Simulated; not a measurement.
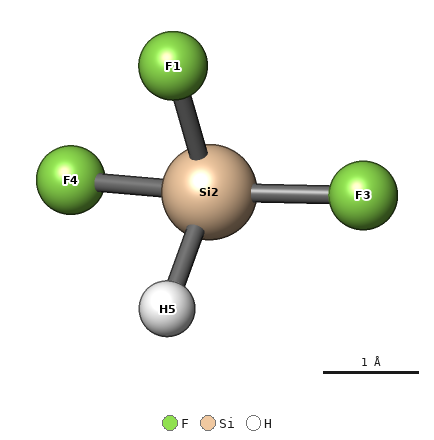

The input geometry (ball-and-stick view, seen at a tilt; atoms are numbered from 1 in the order of the input). Bond lengths as drawn: F–Si 1.68 to 1.72 Å and H–Si 1.53 Å.

## Run report: SiHF3 (charge −1), single-point calculation

The run: single-point calculation of SiHF3, charge −1, multiplicity 2. Method and program: r2SCAN/def2-TZVPP, UKS.

The geometry was optimised with r2SCAN/def2-SVP.

## Input file
```yaml
crystal:
  periodic: [false, false, false]
  atoms:
    - symbol: F
      position_ang: [-0.474580, -0.073765, 1.392485]
    - symbol: Si
      position_ang: [-0.183381, 0.002205, -0.257353]
    - symbol: F
      position_ang: [-0.411797, 1.703562, -0.295222]
    - symbol: F
      position_ang: [-0.268260, -1.704299, -0.426961]
    - symbol: H
      position_ang: [1.338018, 0.072297, -0.412949]
basis:
  gaussian:
    orbitals: def2-TZVPP
magnetization:
  spin_polarized: true
  initial_magnetization: 1
total_charge: -1
hamiltonian:
  xc: r2scan
```

Command:
```bash
dft run job.yaml --threads 1 --pin off --max-ram 3480MiB --events-out events.jsonl --progress --plain --runs-dir runs
```

## Output
```
Functional definition: r2SCAN
  name "r2SCAN"
  parameter k0 = 0.174
  parameter k1 = 0.065
  parameter a1 = 4.9479
  exchange = r2scan_x(k0 = k0, k1 = k1, a1 = a1)
  correlation = r2scan_c
815 factors; their error is unknown
mean field evaluation 1: about -16048.7363 eV, gradient 9.1e0 eV
mean field evaluation 2: about -16049.0206 eV, gradient 7.0e0 eV
mean field evaluation 4: about -16049.2826 eV, gradient 1.0e0 eV
mean field evaluation 8: about -16049.2700 eV, gradient 9.1e-2 eV
mean field evaluation 16: about -16049.2700 eV, gradient 7.3e-5 eV
mean field -16049.27003558 eV, -589.7997952216 hartree, gradient 7.3e-5 eV, S^2 0.752643; 0 other end points of the search recorded, 0 dependent functions left out
reference -16049.27004711 eV, -589.7997956453 hartree; 22, 21 occupied and 127, 128 virtual orbitals, 815 factors
Total energy: -16049.27004711 eV, -589.7997956453 hartree
```

## Summary

```csv
quantity,value
outcome,converged
total energy,−589.799796 hartree
basis functions,149
⟨S²⟩,0.753
SCF solution under orbital rotations,stable
hardware,"1 thread of Arm Neoverse V2, 24 GiB of memory available, shared host"
wall time,12 s
peak memory,0.21 GiB
```
